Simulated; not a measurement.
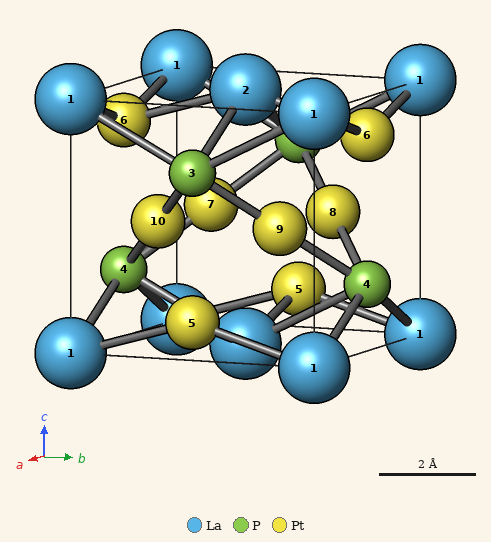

**Figure 1.** The input geometry (ball-and-stick view of the cell of the calculation, seen slightly off an axis; atoms are numbered from 1 in the order of the input).

# Geometry relaxation of LaPt3P (part 1 of 2)

- system: LaPt3P (P4/nmm, 10 atoms in the cell)
- method: DFT, PBE, plane waves, PAW, no spin polarisation

The structure was built on a prototype by a generator; it need not be a known phase. Figures and captions count atoms from 1; the log counts them from 0 in places.

Log:
```
band count auto-derived: 86 (N_el = 140.0; filled up to band 70; 84 by the electrons, moments and atoms)
Engine: dft, x86_64-unknown-linux-gnu
Pseudopotentials: kind: paw
Pseudopotential: La, paw, valence charge 11, recommended cutoff 420 eV (normal), La.paw
Pseudopotential: P, paw, valence charge 5, recommended cutoff 420 eV (normal), P.paw
Pseudopotential: Pt, paw, valence charge 18, recommended cutoff 420 eV (normal), Pt.paw
Functional definition: PBE
  parameter kappa = 0.804
  parameter beta = 0.06672455060314922
  exchange = pbe_x(kappa = kappa, mu = beta*pi^2/3)
  correlation = pbe_c(beta = beta)
Crystal: 10 atoms, lattice volume = 165.016 Å³
Basis set: ecut = 420 eV, 3205 PW (Γ), exchange–correlation on 80×80×72 points (8 copies of the dense FFT grid, shifted against one another)
Bands: 86, of which v1, the nominal top of the filled ones, is band 70 counted from 1 (69 counted from 0)
Symmetry: 16 space group operations
Space group: P4/nmm (ITA 129), of the structure as read, at distance tolerance 5.5e-5 Å
k-points: 18 of 64
Non-local potential: La, projectors of the file, l = 0: 3, l = 1: 2, l = 2: 2, l = 3: 3
Non-local potential: P, projectors of the file, l = 0: 2, l = 1: 2, l = 2: 2
Non-local potential: Pt, projectors of the file, l = 0: 3, l = 1: 2, l = 2: 2, l = 3: 1
PAW form: soft (Blöchl's): semilocal exchange-correlation on the pseudo side does not see the compensation charge
PAW one-centre angular grid: La, 590 points (default); XC on 64 Gauss nodes
PAW one-centre angular grid: P, 110 points (default); XC on 64 Gauss nodes
PAW one-centre angular grid: Pt, 590 points (default); XC on 64 Gauss nodes
Initial density: superposition of atomic densities (neutral atoms: chi_scale 0, normalization atom), corrected by the library's trained network
Initial wavefunctions: pseudopotential atomic-orbital guess
Functional: x = pbe(κ = 0.804, μ = 0.2195149727645171), c = pbe(β = 0.06672455060314922)
SCF iter   1: F=—  HF=-89158.637828 eV  |F-HF|=—  |Δ(HF+E_count)|=         —  Δρ=4.77e-3  dr2=2.97e-2  ethr=1.77e-3  ⟨swp⟩=5.2  Hψ=5522  notcnv=0
preconditioner: auto → Kerker (q_TF=auto, 2.655 Å⁻¹)  [metal: Δε(μ)=0.047 eV  Ē_g=8.442 eV  σ=0.150 eV  W_gap=0.08  n_scr=56 (ndim 8)  ℏωp=27.1 eV  f_vac=0.000  D(μ)=3.83/eV (n_scr^D=26)]
SCF iter   2: F=—  HF=-89158.632745 eV  |F-HF|=—  |Δ(HF+E_count)|=   5.08e-3  Δρ=2.68e-3  dr2=9.97e-3  ethr=2.12e-5  ⟨swp⟩=2.2  Hψ=2766  notcnv=0
SCF iter   3: F=—  HF=-89158.631783 eV  |F-HF|=—  |Δ(HF+E_count)|=   9.62e-4  Δρ=4.82e-4  dr2=4.55e-4  ethr=7.12e-6  ⟨swp⟩=2.1  Hψ=2397  notcnv=0
SCF iter   4: F=—  HF=-89158.631694 eV  |F-HF|=—  |Δ(HF+E_count)|=   8.93e-5  Δρ=1.83e-4  dr2=1.09e-4  ethr=3.25e-7  ⟨swp⟩=2.0  Hψ=2764  notcnv=0
SCF iter   5: F=—  HF=-89158.631686 eV  |F-HF|=—  |Δ(HF+E_count)|=   8.56e-6  Δρ=7.70e-5  dr2=1.27e-5  ethr=7.82e-8  ⟨swp⟩=2.0  Hψ=2193  notcnv=0
SCF iter   6: F=—  HF=-89158.631703 eV  |F-HF|=—  |Δ(HF+E_count)|=   1.75e-5  Δρ=1.84e-5  dr2=1.31e-6  ethr=9.09e-9  ⟨swp⟩=2.0  Hψ=2637  notcnv=0
SCF iter   7: F=-89158.631703 eV  HF=-89158.631703 eV  |F-HF|=2.73e-8  |Δ(HF+E_count)|=   1.44e-7  Δρ=5.70e-6  dr2=6.51e-8  ethr=7.14e-11  ⟨swp⟩=10.1  Hψ=12182  notcnv=0
SCF 1 converged in 7 iterations: F = -89158.631703 eV  dr2 = 6.51e-8
  greatest PAW one-centre occupation: 1.000 electrons in one spin orbital (limit 2), on the Pt atom at site 5 (counted from 0), in its partial waves of l = 0
relax step   1: F+E_penalty+E_count = -89158.63170291 eV  Δ(F+E_penalty+E_count) = +0.000e0 eV  max|allowed force component| = 1.553e-1 eV/Å  Δτ_max = 0.0000 Å  P = +26.576 GPa  Ω = 165.016 Å³  fix = [volume]  reactions: volume +26.576 GPa  (7 SCF iters, dr2 threshold 1.00e-7 eV, accepted)
Initial density: handed on by an earlier stage of this run
Initial wavefunctions: those handed on with the density
iter 1 solved again at ethr=8.59e-7 eV; its pass at ethr=3.10e-3 eV (dr2=1.20e-3 eV) is discarded
SCF iter   1: F=—  HF=-89158.635247 eV  |F-HF|=—  |Δ(HF+E_count)|=         —  Δρ=9.21e-4  dr2=8.88e-4  ethr=8.59e-7  ⟨swp⟩=3.0  Hψ=7711  notcnv=0
preconditioner: auto → Kerker (q_TF=auto, 2.655 Å⁻¹)  [metal: Δε(μ)=0.001 eV  Ē_g=8.480 eV  σ=0.150 eV  W_gap=0.00  n_scr=56 (ndim 8)  ℏωp=27.1 eV  f_vac=0.000  D(μ)=3.79/eV (n_scr^D=26)]
SCF iter   2: F=—  HF=-89158.635158 eV  |F-HF|=—  |Δ(HF+E_count)|=   8.94e-5  Δρ=5.14e-4  dr2=2.87e-4  ethr=6.34e-7  ⟨swp⟩=1.1  Hψ=1550  notcnv=0
SCF iter   3: F=—  HF=-89158.635100 eV  |F-HF|=—  |Δ(HF+E_count)|=   5.75e-5  Δρ=5.44e-5  dr2=8.88e-6  ethr=2.05e-7  ⟨swp⟩=2.0  Hψ=2410  notcnv=0
SCF iter   4: F=—  HF=-89158.635099 eV  |F-HF|=—  |Δ(HF+E_count)|=   1.07e-6  Δρ=2.60e-5  dr2=1.12e-6  ethr=7.14e-10  ⟨swp⟩=12.3  Hψ=14809  notcnv=0
SCF iter   5: F=-89158.635099 eV  HF=-89158.635099 eV  |F-HF|=1.42e-7  |Δ(HF+E_count)|=   1.87e-7  Δρ=7.05e-6  dr2=2.15e-7  ethr=7.14e-10  ⟨swp⟩=8.3  Hψ=10465  notcnv=0
SCF 2 converged in 5 iterations: F = -89158.635099 eV  dr2 = 2.15e-7
relax step   2: F+E_penalty+E_count = -89158.63509901 eV  Δ(F+E_penalty+E_count) = -3.396e-3 eV  max|allowed force component| = 2.370e-2 eV/Å  Δτ_max = 0.0113 Å  P = +26.372 GPa  Ω = 165.016 Å³  energy of the carried Pulay correction = +2.085e-17 eV  fix = [volume]  reactions: volume +26.372 GPa  (5 SCF iters, dr2 threshold 1.00e-6 eV, accepted)
iter 1 solved again at ethr=7.22e-8 eV; its pass at ethr=3.10e-3 eV (dr2=1.01e-4 eV) is discarded
SCF iter   1: F=—  HF=-89158.635167 eV  |F-HF|=—  |Δ(HF+E_count)|=         —  Δρ=3.07e-4  dr2=8.61e-5  ethr=7.22e-8  ⟨swp⟩=3.0  Hψ=7417  notcnv=0
preconditioner: auto → Kerker (q_TF=auto, 2.655 Å⁻¹)  [metal: Δε(μ)=0.005 eV  Ē_g=8.482 eV  σ=0.150 eV  W_gap=0.01  n_scr=56 (ndim 8)  ℏωp=27.1 eV  f_vac=0.000  D(μ)=3.79/eV (n_scr^D=26)]
SCF iter   2: F=—  HF=-89158.635189 eV  |F-HF|=—  |Δ(HF+E_count)|=   2.26e-5  Δρ=1.72e-4  dr2=2.83e-5  ethr=6.15e-8  ⟨swp⟩=1.2  Hψ=1552  notcnv=0
SCF iter   3: F=—  HF=-89158.635171 eV  |F-HF|=—  |Δ(HF+E_count)|=   1.77e-5  Δρ=2.88e-5  dr2=1.88e-6  ethr=2.02e-8  ⟨swp⟩=2.1  Hψ=2520  notcnv=0
SCF iter   4: F=—  HF=-89158.635171 eV  |F-HF|=—  |Δ(HF+E_count)|=   2.92e-7  Δρ=9.31e-6  dr2=1.35e-7  ethr=1.34e-9  ⟨swp⟩=2.0  Hψ=2578  notcnv=0
SCF iter   5: F=-89158.635171 eV  HF=-89158.635171 eV  |F-HF|=8.64e-9  |Δ(HF+E_count)|=   1.17e-8  Δρ=2.66e-6  dr2=1.71e-8  ethr=4.67e-11  ⟨swp⟩=8.8  Hψ=9971  notcnv=0
SCF 3 converged in 5 iterations: F = -89158.635171 eV  dr2 = 1.71e-8
relax step   3: F+E_penalty+E_count = -89158.63517109 eV  Δ(F+E_penalty+E_count) = -7.208e-5 eV  max|allowed force component| = 3.406e-2 eV/Å  Δτ_max = 0.0031 Å  P = +26.369 GPa  Ω = 165.016 Å³  energy of the carried Pulay correction = +6.254e-17 eV  fix = [volume]  reactions: volume +26.369 GPa  (5 SCF iters, dr2 threshold 6.54e-8 eV, accepted)
iter 1 solved again at ethr=1.74e-8 eV; its pass at ethr=3.10e-3 eV (dr2=2.44e-5 eV) is discarded
SCF iter   1: F=—  HF=-89158.635218 eV  |F-HF|=—  |Δ(HF+E_count)|=         —  Δρ=1.56e-4  dr2=2.31e-5  ethr=1.74e-8  ⟨swp⟩=2.9  Hψ=6813  notcnv=0
preconditioner: auto → Kerker (q_TF=auto, 2.655 Å⁻¹)  [metal: Δε(μ)=0.003 eV  Ē_g=8.483 eV  σ=0.150 eV  W_gap=0.01  n_scr=56 (ndim 8)  ℏωp=27.1 eV  f_vac=0.000  D(μ)=3.79/eV (n_scr^D=26)]
SCF iter   2: F=—  HF=-89158.635236 eV  |F-HF|=—  |Δ(HF+E_count)|=   1.89e-5  Δρ=8.26e-5  dr2=5.54e-6  ethr=1.65e-8  ⟨swp⟩=2.2  Hψ=2083  notcnv=0
SCF iter   3: F=—  HF=-89158.635235 eV  |F-HF|=—  |Δ(HF+E_count)|=   1.11e-6  Δρ=1.96e-5  dr2=7.02e-7  ethr=3.96e-9  ⟨swp⟩=2.1  Hψ=2542  notcnv=0
SCF iter   4: F=-89158.635235 eV  HF=-89158.635235 eV  |F-HF|=1.05e-8  |Δ(HF+E_count)|=   1.29e-7  Δρ=4.05e-6  dr2=2.74e-8  ethr=5.18e-11  ⟨swp⟩=8.0  Hψ=11247  notcnv=0
SCF 4 converged in 4 iterations: F = -89158.635235 eV  dr2 = 2.74e-8
relax step   4: F+E_penalty+E_count = -89158.63523525 eV  Δ(F+E_penalty+E_count) = -6.416e-5 eV  max|allowed force component| = 3.137e-3 eV/Å  Δτ_max = 0.0017 Å  P = +26.372 GPa  Ω = 165.016 Å³  energy of the carried Pulay correction = +2.085e-17 eV  fix = [volume]  reactions: volume +26.372 GPa  (4 SCF iters, dr2 threshold 7.25e-8 eV, accepted)
Initial wavefunctions: pseudopotential atomic-orbital guess (no wavefunctions were taken with the density)
iter 1 solved again at ethr=1.77e-7 eV; its pass at ethr=3.10e-3 eV (dr2=2.48e-4 eV) is discarded
SCF iter   1: F=—  HF=-89158.635203 eV  |F-HF|=—  |Δ(HF+E_count)|=         —  Δρ=7.00e-6  dr2=3.77e-8  ethr=1.77e-7  ⟨swp⟩=4.0  Hψ=10616  notcnv=0
eigensolver tolerance schedule: the retry pair's looser diagonalisation over-reported the residual by 6585.59 of it (diagonalisation noise at 0.60 of the residual, at the tolerance the schedule requests for it); recorded, not acted on — ethr = c·dr2/N_el stays at c = 1.0e-1
SCF iter   2: F=—  HF=-89158.635230 eV  |F-HF|=—  |Δ(HF+E_count)|=   2.67e-5  Δρ=3.76e-6  dr2=1.50e-8  ethr=2.69e-11  ⟨swp⟩=3.3  Hψ=3809  notcnv=0
SCF iter   3: F=—  HF=-89158.635230 eV  |F-HF|=—  |Δ(HF+E_count)|=   1.24e-9  Δρ=9.97e-7  dr2=1.90e-9  ethr=1.07e-11  ⟨swp⟩=2.1  Hψ=2238  notcnv=0
SCF iter   4: F=-89158.635230 eV  HF=-89158.635230 eV  |F-HF|=8.73e-11  |Δ(HF+E_count)|=  3.64e-10  Δρ=4.32e-7  dr2=2.30e-10  ethr=1.00e-12  ⟨swp⟩=8.1  Hψ=9947  notcnv=0
SCF 5 converged in 4 iterations: F = -89158.635230 eV  dr2 = 2.30e-10
relax step   5: F+E_penalty+E_count = -89158.63523006 eV  Δ(F+E_penalty+E_count) = +5.191e-6 eV  max|allowed force component| = 3.132e-3 eV/Å  Δτ_max = 0.0000 Å  P = +26.372 GPa  Ω = 165.016 Å³  fix = [volume]  reactions: volume +26.372 GPa  stress off target by 8.97e-3 GPa on what of the cell is left free  SCF on the basis re-selected at this cell (its energy is not comparable with the rows above)  (4 SCF iters)
```

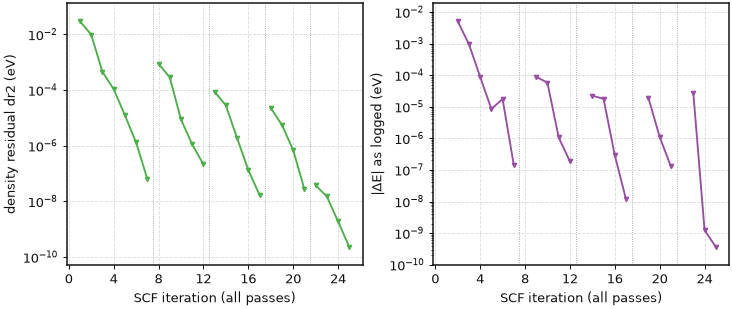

**Figure 2.** Convergence of the self-consistent field: density residual dr2 and size of the energy change against the SCF iteration. The dotted lines part the SCF passes of the relaxation: geometry steps, rejected trials and re-solves on a re-selected basis. The 5 passes take 4 to 7 iterations each, 25 in all.

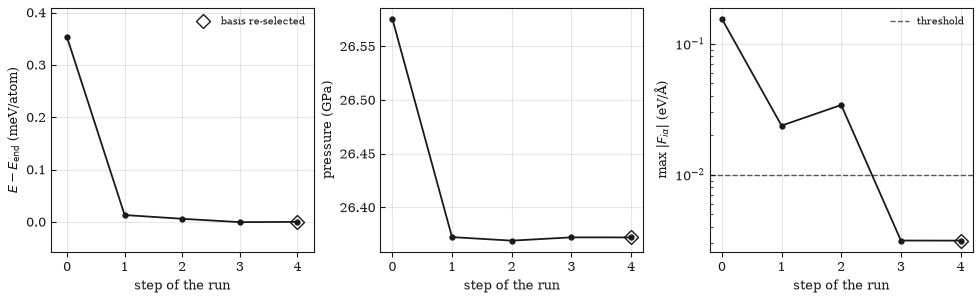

**Figure 3.** Progress of the relaxation, step by step (the first geometry is step 0 here and step 1 in the log). Over 3 geometry steps the energy falls by 0.4 meV per atom. The largest force component goes from 0.16 to 0.0031 eV/Å. The pressure goes from 26.58 to 26.37 GPa. The largest moves relative to the cell, 0.013 Å, are those of P3 and P4. By element the largest moves are P 0.013 Å, Pt 0.008 Å. La stays in place. Distances before and after: La1–P3 3.112 → 3.104 Å, P3–Pt10 2.338 → 2.344 Å. The space group stays P4/nmm (No. 129). A last SCF at the same geometry on a re-selected plane-wave basis shifts the energy by +0.0 meV per atom. (Atoms are counted from 1 in the order of the input.)

```
basis re-selected at this cell: Δ(F+E_penalty+E_count) = +5.191e-6 eV, ΔP = -0.000 GPa vs the last step (what re-selecting the basis moved, of the pressure what is left beyond the Pulay correction that the steps carried, after the strain that the cell walked since its last selection, with what the two solves' SCF thresholds leave and, on support functions, any second-order correction that the steps lacked; it is no measure of the basis error at this ecutwfc). This SCF's stress stands 8.97e-3 GPa from its target on what of the cell is left free (relax.cell.stress_tol is 1.00e-1 GPa) and its largest allowed force component is 3.13e-3 eV/Å (relax.f_tol is 1.00e-2 eV/Å): within both
SCF converged after 4 iterations
Free energy (F): -89158.635230 eV
Harris-Foulkes:  -89158.635230 eV  (|F-HF|=8.73e-11)
Internal energy: -89158.344919 eV  (E = F + TS)
E sigma→0 (E₀):  -89158.490075 eV
Entropy (-TS):   -0.290311 eV (-29.031 meV/atom)
Fermi energy:    20.383053 eV
--- Per-component energies (eV) ---
  E_band       = -930.140159
  E_kinetic    = 4406.117816
  E_local      = -12550.321293  (includes V_loc(G=0)·N_el)
  E_nonlocal   = 1454.940995
  E_hartree    = 4953.447793
  E_xc         = -1995.870397
  E_vxc        = -2265.256962  (∫ρ·V_xc dr)
  E_paw        = -68700.846213  (= ΣΔE_a)
  E_vpaw       = -1882.517149  (= ΣTr[D̂ρ^β])
  E_aug_tail   = 0.001144  (compensation charges beyond the density's cutoff)
  E_ewald      = -16725.814764
  E_smearing   = -0.290311  (= −TS)
  E_closure    = 0.000000  (closes the sum)
  Σ components = -89158.635230   (vs F -89158.635230, Δ=0.00e0)
--- Forces (eV/Å), atoms counted from 1 ---
  atom   1  La     0.00000000     0.00000000     0.00000000
  atom   2  La     0.00000000     0.00000000    -0.00000000
  atom   3  P      0.00000000     0.00000000    -0.00313170
  atom   4  P      0.00000000     0.00000000     0.00313170
  atom   5  Pt     0.00000000     0.00000000     0.00311802
  atom   6  Pt     0.00000000     0.00000000    -0.00311802
  atom   7  Pt    -0.00000000     0.00000000     0.00000000
  atom   8  Pt    -0.00000000    -0.00000000     0.00000000
  atom   9  Pt    -0.00000000     0.00000000     0.00000000
  atom  10  Pt    -0.00000000    -0.00000000     0.00000000
  max |Σ_I F_I| component: 1.34e-17 eV/Å
--- Stress (GPa, compression-positive) ---
       26.367531       0.000000       0.000000
        0.000000      26.367531       0.000000
        0.000000       0.000000      26.380985
  P = ⅓ Tr σ = 26.3720 GPa (263.720 kbar)
--- Band table (eV; the first three rows and the last of 18) ---
```

Run time: the PBE fixed-volume relaxation behind this (10 atoms in its input) took 45 s on one thread of Intel Xeon 6975P-C (Granite Rapids), with a peak memory of 0.59 GiB. Launch command: `dft run input.yaml --threads 1 --pin off --max-ram 2560MiB --backend cpu --events-out ev --progress --plain --runs-dir out`. The host was shared, so the time is rough. The program was a development build.
